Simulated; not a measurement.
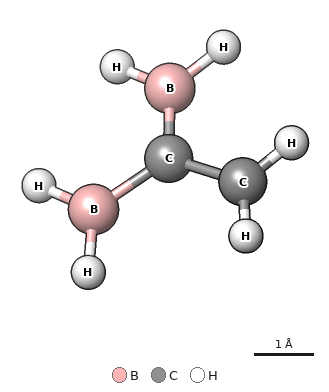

C$_{2}$H$_{6}$B$_{2}$, before the relaxation. Style: ball-and-stick. Shown at a tilt.



Theory: RKS PBE-D4/def2-SVP.

The input:
```yaml
crystal:
  periodic: [false, false, false]
  atoms:
    - {symbol: B, position_ang: [0.642547, 0.848496, 0.862730]}
    - {symbol: C, position_ang: [0.009226, 0.011282, 0.009914]}
    - {symbol: B, position_ang: [0.509181, -1.451822, -0.061655]}
    - {symbol: C, position_ang: [-1.164389, 0.586069, -0.819541]}
    - {symbol: H, position_ang: [-1.707892, -0.017592, -1.500568]}
    - {symbol: H, position_ang: [-1.433671, 1.605095, -0.706963]}
    - {symbol: H, position_ang: [1.434789, -1.794531, 0.621237]}
    - {symbol: H, position_ang: [-0.007518, -2.253254, -0.784459]}
    - {symbol: H, position_ang: [1.522462, 0.499441, 1.515732]}
    - {symbol: H, position_ang: [0.330972, 1.949571, 0.976988]}
basis:
  gaussian: {orbitals: def2-SVP}
hamiltonian: {xc: pbe, dispersion: d4}
relax: {f_tol: 0.03, max_steps: 250}
```

Run as
```bash
dft run in.yaml --threads 2 --pin off --events-out ev --progress --plain --max-ram 4352MiB
```

### What does the optimiser find from here?

Over 4 geometry steps the energy falls by 1.635 eV. The largest force component goes from 7.5 to 0.022 eV/Å. The atom that moves furthest after the best rigid fit is H9 (0.26 Å). Largest moves by element: H 0.26 Å, B 0.20 Å, C 0.18 Å. Near-neighbour distances that change, for instance: B1–C2 1.353 → 1.561 Å, C2–C4 1.548 → 1.372 Å, B1–H10 1.150 → 1.221 Å, C4–H5 1.060 → 1.107 Å. Among the angles between lasting bonds that change: B3–C2–C4 124.8° → 118.0°, B1–C2–B3 117.6° → 124.2°, H5–C4–H6 119.0° → 116.1°. Cost: 7.5 s on 2 threads of Arm Neoverse V1, with other jobs on the host.

Step by step:

| step | E − E(0), eV | largest force component, eV/Å |
| --- | --- | --- |
| 0 | 0.0000 | 7.4614 |
| 1 | -1.4518 | 2.6738 |
| 2 | -1.6256 | 0.2102 |
| 3 | -1.6321 | 0.1508 |
| 4 | -1.6349 | 0.0218 |

Final geometry:

```xyz
10

B     0.6881    1.0185    0.9622
C    -0.0016    0.0049   -0.0033
B     0.4200   -1.4902   -0.1540
C    -1.0502    0.4590   -0.7628
H    -1.5938   -0.2013   -1.4663
H    -1.4026    1.5076   -0.7072
H     1.3458   -1.9518    0.4879
H    -0.1827   -2.2170   -0.9279
H     1.6185    0.6799    1.6703
H     0.2944    2.1731    1.0145
```

After the run, drawn alike:

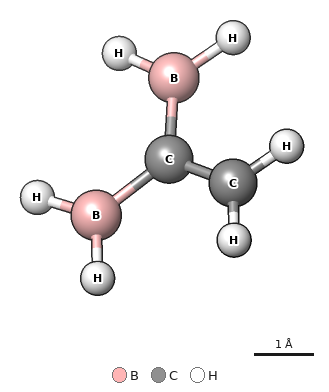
